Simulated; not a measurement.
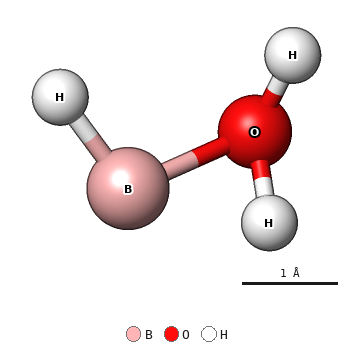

The starting structure (ball-and-stick view, seen at a tilt). Bond lengths as drawn: B–H 1.22 Å, B–O 1.60 Å and H–O 0.98 to 1.07 Å.

**Run report: BH₃O, molecular dynamics (part 1 of 5)**

BH₃O, computed with RKS CAM-B3LYP-D4/cc-pVDZ.

It belongs to a series of runs on one base structure; here: dynamics from the highest image of the converged band.

Input
```yaml
crystal:
  periodic: [false, false, false]
  atoms:
    - { symbol: B, position_ang: [0.101557, 0.037536, -0.447533] }
    - { symbol: O, position_ang: [0.640255, 0.243515, 1.049883] }
    - { symbol: H, position_ang: [0.273839, -0.323209, 1.762022] }
    - { symbol: H, position_ang: [1.39074, -0.136318, 0.388369] }
    - { symbol: H, position_ang: [-1.108892, -0.102922, -0.356142] }
basis:
  gaussian: { orbitals: cc-pVDZ }
hamiltonian:
  xc: cam_b3lyp
  dispersion: d4
md:
  timestep: 0.5
  n_steps: 200
  ensemble: nve
  temperature: 300.0
  initial_velocities: maxwell_boltzmann
  seed: 10187
```

Hardware: 1 thread of Arm Neoverse V1, 24 GiB of memory available, shared host.

Command:
```bash
dft run input.yaml --threads 1 --pin off --max-ram 2048MiB --backend cpu --events-out ev --progress --plain --runs-dir out
```

The program's output
```
Engine: dft, aarch64-unknown-linux-gnu
Functional definition: CAM-B3LYP
  parameter alpha = 0.19
  parameter beta = 0.46
  parameter omega = 0.33/bohr
  parameter ac = 0.81
  exchange = (1 - alpha - beta)*b88_x + beta*b88_x_sr(omega) + alpha*exact_x + beta*exact_x_lr(omega)
  correlation = (1 - ac)*vwn5_c + ac*lyp_c
455 factors; integrals over basis functions are off by at most 2.8e-4 eV
155 factors; integrals over basis functions are off by at most 3.2e-6 eV
mean field evaluation 1: about -2764.6770 eV, gradient 3.4e1 eV
mean field evaluation 2: about -2763.6910 eV, gradient 4.3e1 eV
mean field evaluation 4: about -2766.7055 eV, gradient 7.7e-1 eV
mean field evaluation 8: about -2766.7063 eV, gradient 1.2e-2 eV
mean field -2766.70634240 eV, -101.6745827424 hartree, gradient 4.8e-5 eV, S^2 0.000000; 0 other end points of the search recorded, 0 dependent functions left out
the calculation of the forces begins
reference -2766.70643556 eV, -101.6745861660 hartree; 8, 8 occupied and 35, 35 virtual orbitals, 455 factors
md step     0: t =     0.00 fs  T =   300.0 K  F+E_penalty+E_count = -2766.73528134 eV  E_kin = 0.116334 eV  conserved = -2766.61894734 eV  (24 SCF iters)
these checks for a lower state are left out or cut short: starts, cluster_reference, orbital_swaps, neighbouring_geometries, increment
455 factors; integrals over basis functions are off by at most 2.8e-4 eV
155 factors; integrals over basis functions are off by at most 3.2e-6 eV
mean field evaluation 16: about -2766.7057 eV, gradient 7.7e-4 eV
mean field -2766.70417339 eV, -101.6745030328 hartree, gradient 2.1e-5 eV, S^2 0.000000; 0 other end points of the search recorded, 0 dependent functions left out
the calculation of the forces begins
reference -2766.70426636 eV, -101.6745064492 hartree; 8, 8 occupied and 35, 35 virtual orbitals, 455 factors
md step     1: t =     0.50 fs  T =   294.5 K  F+E_penalty+E_count = -2766.73310522 eV  E_kin = 0.114187 eV  conserved = -2766.61891844 eV  (25 SCF iters)
[... from here on the SCF iterations and repeated set-up lines of each step are left out, up to the last step ...]
md step     2: t =     1.00 fs  T =   279.4 K  F+E_penalty+E_count = -2766.72719534 eV  E_kin = 0.108355 eV  conserved = -2766.61884023 eV  (25 SCF iters)
md step     3: t =     1.50 fs  T =   258.0 K  F+E_penalty+E_count = -2766.71877721 eV  E_kin = 0.100035 eV  conserved = -2766.61874260 eV  (25 SCF iters)
md step     4: t =     2.00 fs  T =   233.9 K  F+E_penalty+E_count = -2766.70937364 eV  E_kin = 0.090710 eV  conserved = -2766.61866397 eV  (25 SCF iters)
md step     5: t =     2.50 fs  T =   210.4 K  F+E_penalty+E_count = -2766.70021759 eV  E_kin = 0.081587 eV  conserved = -2766.61863062 eV  (25 SCF iters)
md step     6: t =     3.00 fs  T =   188.8 K  F+E_penalty+E_count = -2766.69185080 eV  E_kin = 0.073209 eV  conserved = -2766.61864221 eV  (26 SCF iters)
md step     7: t =     3.50 fs  T =   168.8 K  F+E_penalty+E_count = -2766.68412235 eV  E_kin = 0.065447 eV  conserved = -2766.61867485 eV  (25 SCF iters)
md step     8: t =     4.00 fs  T =   149.2 K  F+E_penalty+E_count = -2766.67654613 eV  E_kin = 0.057848 eV  conserved = -2766.61869793 eV  (25 SCF iters)
md step     9: t =     4.50 fs  T =   129.1 K  F+E_penalty+E_count = -2766.66876610 eV  E_kin = 0.050074 eV  conserved = -2766.61869198 eV  (26 SCF iters)
md step    10: t =     5.00 fs  T =   108.8 K  F+E_penalty+E_count = -2766.66086238 eV  E_kin = 0.042207 eV  conserved = -2766.61865582 eV  (26 SCF iters)
md step    11: t =     5.50 fs  T =    89.7 K  F+E_penalty+E_count = -2766.65338294 eV  E_kin = 0.034781 eV  conserved = -2766.61860210 eV  (26 SCF iters)
md step    12: t =     6.00 fs  T =    73.8 K  F+E_penalty+E_count = -2766.64715603 eV  E_kin = 0.028607 eV  conserved = -2766.61854856 eV  (26 SCF iters)
md step    13: t =     6.50 fs  T =    63.2 K  F+E_penalty+E_count = -2766.64301756 eV  E_kin = 0.024508 eV  conserved = -2766.61850969 eV  (26 SCF iters)
md step    14: t =     7.00 fs  T =    59.5 K  F+E_penalty+E_count = -2766.64157972 eV  E_kin = 0.023087 eV  conserved = -2766.61849282 eV  (26 SCF iters)
md step    15: t =     7.50 fs  T =    63.5 K  F+E_penalty+E_count = -2766.64311193 eV  E_kin = 0.024615 eV  conserved = -2766.61849667 eV  (25 SCF iters)
md step    16: t =     8.00 fs  T =    74.9 K  F+E_penalty+E_count = -2766.64755944 eV  E_kin = 0.029048 eV  conserved = -2766.61851184 eV  (25 SCF iters)
md step    17: t =     8.50 fs  T =    93.3 K  F+E_penalty+E_count = -2766.65469306 eV  E_kin = 0.036171 eV  conserved = -2766.61852251 eV  (25 SCF iters)
md step    18: t =     9.00 fs  T =   118.2 K  F+E_penalty+E_count = -2766.66436228 eV  E_kin = 0.045853 eV  conserved = -2766.61850946 eV  (25 SCF iters)
md step    19: t =     9.50 fs  T =   150.4 K  F+E_penalty+E_count = -2766.67679697 eV  E_kin = 0.058341 eV  conserved = -2766.61845574 eV  (24 SCF iters)
md step    20: t =    10.00 fs  T =   192.2 K  F+E_penalty+E_count = -2766.69286669 eV  E_kin = 0.074513 eV  conserved = -2766.61835389 eV  (25 SCF iters)
md step    21: t =    10.50 fs  T =   247.5 K  F+E_penalty+E_count = -2766.71418630 eV  E_kin = 0.095975 eV  conserved = -2766.61821126 eV  (25 SCF iters)
md step    22: t =    11.00 fs  T =   322.2 K  F+E_penalty+E_count = -2766.74299587 eV  E_kin = 0.124949 eV  conserved = -2766.61804687 eV  (25 SCF iters)
md step    23: t =    11.50 fs  T =   422.9 K  F+E_penalty+E_count = -2766.78187091 eV  E_kin = 0.163993 eV  conserved = -2766.61787777 eV  (25 SCF iters)
md step    24: t =    12.00 fs  T =   556.5 K  F+E_penalty+E_count = -2766.83348171 eV  E_kin = 0.215782 eV  conserved = -2766.61769954 eV  (25 SCF iters)
md step    25: t =    12.50 fs  T =   730.3 K  F+E_penalty+E_count = -2766.90069016 eV  E_kin = 0.283215 eV  conserved = -2766.61747506 eV  (25 SCF iters, 3 dispersion substeps)
md step    26: t =    13.00 fs  T =   954.1 K  F+E_penalty+E_count = -2766.98714538 eV  E_kin = 0.369987 eV  conserved = -2766.61715804 eV  (26 SCF iters, 3 dispersion substeps)
md step    27: t =    13.50 fs  T =  1241.5 K  F+E_penalty+E_count = -2767.09815228 eV  E_kin = 0.481434 eV  conserved = -2766.61671813 eV  (25 SCF iters, 3 dispersion substeps)
md step    28: t =    14.00 fs  T =  1611.8 K  F+E_penalty+E_count = -2767.24122078 eV  E_kin = 0.625036 eV  conserved = -2766.61618485 eV  (25 SCF iters, 3 dispersion substeps)
md step    29: t =    14.50 fs  T =  2088.8 K  F+E_penalty+E_count = -2767.42567056 eV  E_kin = 0.809999 eV  conserved = -2766.61567137 eV  (26 SCF iters, 3 dispersion substeps)
md step    30: t =    15.00 fs  T =  2696.7 K  F+E_penalty+E_count = -2767.66109017 eV  E_kin = 1.045727 eV  conserved = -2766.61536360 eV  (25 SCF iters, 3 dispersion substeps)
md step    31: t =    15.50 fs  T =  3453.8 K  F+E_penalty+E_count = -2767.95478329 eV  E_kin = 1.339330 eV  conserved = -2766.61545317 eV  (25 SCF iters, 3 dispersion substeps)
md step    32: t =    16.00 fs  T =  4365.6 K  F+E_penalty+E_count = -2768.30893538 eV  E_kin = 1.692896 eV  conserved = -2766.61603967 eV  (25 SCF iters, 3 dispersion substeps)
md step    33: t =    16.50 fs  T =  5419.7 K  F+E_penalty+E_count = -2768.71876495 eV  E_kin = 2.101656 eV  conserved = -2766.61710879 eV  (25 SCF iters, 3 dispersion substeps)
md step    34: t =    17.00 fs  T =  6584.3 K  F+E_penalty+E_count = -2769.17199152 eV  E_kin = 2.553273 eV  conserved = -2766.61871805 eV  (24 SCF iters, 3 dispersion substeps)
md step    35: t =    17.50 fs  T =  7804.9 K  F+E_penalty+E_count = -2769.64774454 eV  E_kin = 3.026599 eV  conserved = -2766.62114569 eV  (23 SCF iters, 3 dispersion substeps)
md step    36: t =    18.00 fs  T =  8998.4 K  F+E_penalty+E_count = -2770.11383474 eV  E_kin = 3.489403 eV  conserved = -2766.62443177 eV  (23 SCF iters, 3 dispersion substeps)
md step    37: t =    18.50 fs  T = 10057.3 K  F+E_penalty+E_count = -2770.52772174 eV  E_kin = 3.900027 eV  conserved = -2766.62769522 eV  (23 SCF iters, 3 dispersion substeps)
md step    38: t =    19.00 fs  T = 10877.1 K  F+E_penalty+E_count = -2770.84766770 eV  E_kin = 4.217911 eV  conserved = -2766.62975686 eV  (23 SCF iters, 3 dispersion substeps)
md step    39: t =    19.50 fs  T = 11390.6 K  F+E_penalty+E_count = -2771.04724692 eV  E_kin = 4.417045 eV  conserved = -2766.63020145 eV  (23 SCF iters, 3 dispersion substeps)
md step    40: t =    20.00 fs  T = 11583.8 K  F+E_penalty+E_count = -2771.12131147 eV  E_kin = 4.491981 eV  conserved = -2766.62933027 eV  (23 SCF iters, 3 dispersion substeps)
md step    41: t =    20.50 fs  T = 11487.4 K  F+E_penalty+E_count = -2771.08230034 eV  E_kin = 4.454568 eV  conserved = -2766.62773253 eV  (23 SCF iters, 3 dispersion substeps)
md step    42: t =    21.00 fs  T = 11150.8 K  F+E_penalty+E_count = -2770.95009524 eV  E_kin = 4.324058 eV  conserved = -2766.62603750 eV  (22 SCF iters, 3 dispersion substeps)
md step    43: t =    21.50 fs  T = 10626.0 K  F+E_penalty+E_count = -2770.74494348 eV  E_kin = 4.120568 eV  conserved = -2766.62437549 eV  (23 SCF iters, 3 dispersion substeps)
md step    44: t =    22.00 fs  T =  9968.2 K  F+E_penalty+E_count = -2770.48853729 eV  E_kin = 3.865486 eV  conserved = -2766.62305168 eV  (24 SCF iters, 3 dispersion substeps)
md step    45: t =    22.50 fs  T =  9221.9 K  F+E_penalty+E_count = -2770.19808278 eV  E_kin = 3.576080 eV  conserved = -2766.62200318 eV  (24 SCF iters, 3 dispersion substeps)
md step    46: t =    23.00 fs  T =  8421.7 K  F+E_penalty+E_count = -2769.88689305 eV  E_kin = 3.265755 eV  conserved = -2766.62113779 eV  (24 SCF iters, 3 dispersion substeps)
md step    47: t =    23.50 fs  T =  7596.7 K  F+E_penalty+E_count = -2769.56621809 eV  E_kin = 2.945835 eV  conserved = -2766.62038327 eV  (24 SCF iters, 3 dispersion substeps)
md step    48: t =    24.00 fs  T =  6773.3 K  F+E_penalty+E_count = -2769.24624787 eV  E_kin = 2.626549 eV  conserved = -2766.61969842 eV  (23 SCF iters, 3 dispersion substeps)
md step    49: t =    24.50 fs  T =  5976.2 K  F+E_penalty+E_count = -2768.93653597 eV  E_kin = 2.317464 eV  conserved = -2766.61907186 eV  (24 SCF iters, 3 dispersion substeps)
md step    50: t =    25.00 fs  T =  5228.4 K  F+E_penalty+E_count = -2768.64597679 eV  E_kin = 2.027462 eV  conserved = -2766.61851518 eV  (24 SCF iters, 3 dispersion substeps)
md step    51: t =    25.50 fs  T =  4550.0 K  F+E_penalty+E_count = -2768.38245916 eV  E_kin = 1.764402 eV  conserved = -2766.61805717 eV  (24 SCF iters, 3 dispersion substeps)
md step    52: t =    26.00 fs  T =  3957.4 K  F+E_penalty+E_count = -2768.15231826 eV  E_kin = 1.534586 eV  conserved = -2766.61773264 eV  (24 SCF iters, 3 dispersion substeps)
md step    53: t =    26.50 fs  T =  3461.2 K  F+E_penalty+E_count = -2767.95976279 eV  E_kin = 1.342196 eV  conserved = -2766.61756687 eV  (24 SCF iters, 3 dispersion substeps)
md step    54: t =    27.00 fs  T =  3066.0 K  F+E_penalty+E_count = -2767.80650183 eV  E_kin = 1.188940 eV  conserved = -2766.61756194 eV  (25 SCF iters, 3 dispersion substeps)
md step    55: t =    27.50 fs  T =  2769.8 K  F+E_penalty+E_count = -2767.69176035 eV  E_kin = 1.074068 eV  conserved = -2766.61769211 eV  (25 SCF iters, 3 dispersion substeps)
md step    56: t =    28.00 fs  T =  2565.4 K  F+E_penalty+E_count = -2767.61272944 eV  E_kin = 0.994817 eV  conserved = -2766.61791279 eV  (25 SCF iters, 3 dispersion substeps)
md step    57: t =    28.50 fs  T =  2442.5 K  F+E_penalty+E_count = -2767.56531651 eV  E_kin = 0.947144 eV  conserved = -2766.61817212 eV  (26 SCF iters, 3 dispersion substeps)
md step    58: t =    29.00 fs  T =  2389.5 K  F+E_penalty+E_count = -2767.54501446 eV  E_kin = 0.926600 eV  conserved = -2766.61841416 eV  (26 SCF iters, 3 dispersion substeps)
md step    59: t =    29.50 fs  T =  2396.3 K  F+E_penalty+E_count = -2767.54781815 eV  E_kin = 0.929243 eV  conserved = -2766.61857558 eV  (24 SCF iters, 3 dispersion substeps)
md step    60: t =    30.00 fs  T =  2456.5 K  F+E_penalty+E_count = -2767.57119343 eV  E_kin = 0.952598 eV  conserved = -2766.61859567 eV  (25 SCF iters, 3 dispersion substeps)
md step    61: t =    30.50 fs  T =  2569.7 K  F+E_penalty+E_count = -2767.61492623 eV  E_kin = 0.996477 eV  conserved = -2766.61844968 eV  (25 SCF iters, 3 dispersion substeps)
md step    62: t =    31.00 fs  T =  2741.8 K  F+E_penalty+E_count = -2767.68139588 eV  E_kin = 1.063218 eV  conserved = -2766.61817797 eV  (24 SCF iters, 3 dispersion substeps)
md step    63: t =    31.50 fs  T =  2983.7 K  F+E_penalty+E_count = -2767.77490246 eV  E_kin = 1.157027 eV  conserved = -2766.61787539 eV  (25 SCF iters, 3 dispersion substeps)
md step    64: t =    32.00 fs  T =  3307.6 K  F+E_penalty+E_count = -2767.90024938 eV  E_kin = 1.282610 eV  conserved = -2766.61763940 eV  (25 SCF iters, 3 dispersion substeps)
md step    65: t =    32.50 fs  T =  3723.2 K  F+E_penalty+E_count = -2768.06131636 eV  E_kin = 1.443786 eV  conserved = -2766.61753074 eV  (25 SCF iters, 3 dispersion substeps)
md step    66: t =    33.00 fs  T =  4235.9 K  F+E_penalty+E_count = -2768.26018753 eV  E_kin = 1.642601 eV  conserved = -2766.61758668 eV  (25 SCF iters, 3 dispersion substeps)
md step    67: t =    33.50 fs  T =  4844.9 K  F+E_penalty+E_count = -2768.49663541 eV  E_kin = 1.878745 eV  conserved = -2766.61789015 eV  (25 SCF iters, 3 dispersion substeps)
md step    68: t =    34.00 fs  T =  5540.1 K  F+E_penalty+E_count = -2768.76700415 eV  E_kin = 2.148349 eV  conserved = -2766.61865480 eV  (25 SCF iters, 3 dispersion substeps)
md step    69: t =    34.50 fs  T =  6293.9 K  F+E_penalty+E_count = -2769.06094404 eV  E_kin = 2.440637 eV  conserved = -2766.62030704 eV  (25 SCF iters, 3 dispersion substeps)
md step    70: t =    35.00 fs  T =  7041.9 K  F+E_penalty+E_count = -2769.35419886 eV  E_kin = 2.730725 eV  conserved = -2766.62347387 eV  (25 SCF iters, 3 dispersion substeps)
md step    71: t =    35.50 fs  T =  7686.1 K  F+E_penalty+E_count = -2769.60926063 eV  E_kin = 2.980517 eV  conserved = -2766.62874363 eV  (25 SCF iters, 3 dispersion substeps)
md step    72: t =    36.00 fs  T =  8053.3 K  F+E_penalty+E_count = -2769.75901473 eV  E_kin = 3.122891 eV  conserved = -2766.63612327 eV  (25 SCF iters, 3 dispersion substeps)
md step    73: t =    36.50 fs  T =  7919.7 K  F+E_penalty+E_count = -2769.71338555 eV  E_kin = 3.071117 eV  conserved = -2766.64226891 eV  (25 SCF iters, 3 dispersion substeps)
md step    74: t =    37.00 fs  T =  7165.7 K  F+E_penalty+E_count = -2769.41700196 eV  E_kin = 2.778717 eV  conserved = -2766.63828472 eV  (25 SCF iters, 3 dispersion substeps)
md step    75: t =    37.50 fs  T =  6067.5 K  F+E_penalty+E_count = -2768.96968716 eV  E_kin = 2.352872 eV  conserved = -2766.61681518 eV  (24 SCF iters, 3 dispersion substeps)
md step    76: t =    38.00 fs  T =  5409.3 K  F+E_penalty+E_count = -2768.69325262 eV  E_kin = 2.097616 eV  conserved = -2766.59563700 eV  (24 SCF iters, 3 dispersion substeps)
md step    77: t =    38.50 fs  T =  5837.8 K  F+E_penalty+E_count = -2768.86949263 eV  E_kin = 2.263790 eV  conserved = -2766.60570306 eV  (24 SCF iters, 3 dispersion substeps)
md step    78: t =    39.00 fs  T =  7049.6 K  F+E_penalty+E_count = -2769.36629345 eV  E_kin = 2.733693 eV  conserved = -2766.63260077 eV  (23 SCF iters, 3 dispersion substeps)
md step    79: t =    39.50 fs  T =  8161.3 K  F+E_penalty+E_count = -2769.80984233 eV  E_kin = 3.164772 eV  conserved = -2766.64506987 eV  (23 SCF iters, 3 dispersion substeps)
md step    80: t =    40.00 fs  T =  8632.3 K  F+E_penalty+E_count = -2769.98908895 eV  E_kin = 3.347441 eV  conserved = -2766.64164797 eV  (23 SCF iters, 3 dispersion substeps)
md step    81: t =    40.50 fs  T =  8461.7 K  F+E_penalty+E_count = -2769.91452646 eV  E_kin = 3.281264 eV  conserved = -2766.63326229 eV  (23 SCF iters, 3 dispersion substeps)
md step    82: t =    41.00 fs  T =  7883.9 K  F+E_penalty+E_count = -2769.68350796 eV  E_kin = 3.057211 eV  conserved = -2766.62629667 eV  (23 SCF iters, 3 dispersion substeps)
md step    83: t =    41.50 fs  T =  7126.2 K  F+E_penalty+E_count = -2769.38527380 eV  E_kin = 2.763389 eV  conserved = -2766.62188504 eV  (23 SCF iters, 3 dispersion substeps)
md step    84: t =    42.00 fs  T =  6326.4 K  F+E_penalty+E_count = -2769.07287366 eV  E_kin = 2.453235 eV  conserved = -2766.61963851 eV  (24 SCF iters, 3 dispersion substeps)
md step    85: t =    42.50 fs  T =  5570.5 K  F+E_penalty+E_count = -2768.77868746 eV  E_kin = 2.160144 eV  conserved = -2766.61854298 eV  (23 SCF iters, 3 dispersion substeps)
md step    86: t =    43.00 fs  T =  4901.4 K  F+E_penalty+E_count = -2768.51850168 eV  E_kin = 1.900653 eV  conserved = -2766.61784906 eV  (25 SCF iters, 3 dispersion substeps)
md step    87: t =    43.50 fs  T =  4345.9 K  F+E_penalty+E_count = -2768.30236496 eV  E_kin = 1.685252 eV  conserved = -2766.61711324 eV  (25 SCF iters, 3 dispersion substeps)
md step    88: t =    44.00 fs  T =  3932.0 K  F+E_penalty+E_count = -2768.14106168 eV  E_kin = 1.524767 eV  conserved = -2766.61629438 eV  (25 SCF iters, 3 dispersion substeps)
md step    89: t =    44.50 fs  T =  3689.0 K  F+E_penalty+E_count = -2768.04626644 eV  E_kin = 1.430523 eV  conserved = -2766.61574321 eV  (25 SCF iters, 3 dispersion substeps)
md step    90: t =    45.00 fs  T =  3634.5 K  F+E_penalty+E_count = -2768.02533433 eV  E_kin = 1.409403 eV  conserved = -2766.61593127 eV  (25 SCF iters, 3 dispersion substeps)
md step    91: t =    45.50 fs  T =  3759.0 K  F+E_penalty+E_count = -2768.07469637 eV  E_kin = 1.457676 eV  conserved = -2766.61702012 eV  (24 SCF iters, 3 dispersion substeps)
md step    92: t =    46.00 fs  T =  4020.6 K  F+E_penalty+E_count = -2768.17776427 eV  E_kin = 1.559092 eV  conserved = -2766.61867200 eV  (25 SCF iters, 3 dispersion substeps)
md step    93: t =    46.50 fs  T =  4356.9 K  F+E_penalty+E_count = -2768.30983543 eV  E_kin = 1.689530 eV  conserved = -2766.62030544 eV  (25 SCF iters, 3 dispersion substeps)
md step    94: t =    47.00 fs  T =  4706.3 K  F+E_penalty+E_count = -2768.44651237 eV  E_kin = 1.825020 eV  conserved = -2766.62149270 eV  (24 SCF iters, 3 dispersion substeps)
md step    95: t =    47.50 fs  T =  5023.5 K  F+E_penalty+E_count = -2768.57014581 eV  E_kin = 1.948028 eV  conserved = -2766.62211756 eV  (25 SCF iters, 3 dispersion substeps)
md step    96: t =    48.00 fs  T =  5285.6 K  F+E_penalty+E_count = -2768.67191137 eV  E_kin = 2.049641 eV  conserved = -2766.62227081 eV  (25 SCF iters, 3 dispersion substeps)
md step    97: t =    48.50 fs  T =  5489.4 K  F+E_penalty+E_count = -2768.75076908 eV  E_kin = 2.128681 eV  conserved = -2766.62208820 eV  (25 SCF iters, 3 dispersion substeps)
md step    98: t =    49.00 fs  T =  5647.2 K  F+E_penalty+E_count = -2768.81154613 eV  E_kin = 2.189884 eV  conserved = -2766.62166189 eV  (24 SCF iters, 3 dispersion substeps)
md step    99: t =    49.50 fs  T =  5782.7 K  F+E_penalty+E_count = -2768.86343518 eV  E_kin = 2.242397 eV  conserved = -2766.62103843 eV  (25 SCF iters, 3 dispersion substeps)
md step   100: t =    50.00 fs  T =  5928.1 K  F+E_penalty+E_count = -2768.91903037 eV  E_kin = 2.298781 eV  conserved = -2766.62024972 eV  (25 SCF iters, 3 dispersion substeps)
md step   101: t =    50.50 fs  T =  6122.4 K  F+E_penalty+E_count = -2768.99350896 eV  E_kin = 2.374134 eV  conserved = -2766.61937469 eV  (25 SCF iters, 3 dispersion substeps)
md step   102: t =    51.00 fs  T =  6407.2 K  F+E_penalty+E_count = -2769.10319736 eV  E_kin = 2.484578 eV  conserved = -2766.61861950 eV  (25 SCF iters, 3 dispersion substeps)
md step   103: t =    51.50 fs  T =  6818.8 K  F+E_penalty+E_count = -2769.26255868 eV  E_kin = 2.644176 eV  conserved = -2766.61838260 eV  (23 SCF iters, 3 dispersion substeps)
md step   104: t =    52.00 fs  T =  7372.6 K  F+E_penalty+E_count = -2769.47835108 eV  E_kin = 2.858964 eV  conserved = -2766.61938714 eV  (24 SCF iters, 3 dispersion substeps)
md step   105: t =    52.50 fs  T =  8034.2 K  F+E_penalty+E_count = -2769.73814840 eV  E_kin = 3.115497 eV  conserved = -2766.62265140 eV  (24 SCF iters, 3 dispersion substeps)
md step   106: t =    53.00 fs  T =  8698.0 K  F+E_penalty+E_count = -2770.00203373 eV  E_kin = 3.372916 eV  conserved = -2766.62911820 eV  (24 SCF iters, 3 dispersion substeps)
md step   107: t =    53.50 fs  T =  9143.5 K  F+E_penalty+E_count = -2770.18454503 eV  E_kin = 3.545649 eV  conserved = -2766.63889639 eV  (25 SCF iters, 3 dispersion substeps)
```

Timing: the CAM-B3LYP-D4/cc-pVDZ dynamics run behind this (5 atoms in its input) took 2.5 min on one thread of Arm Neoverse V1. The machine was shared with other jobs. The program was a development build.
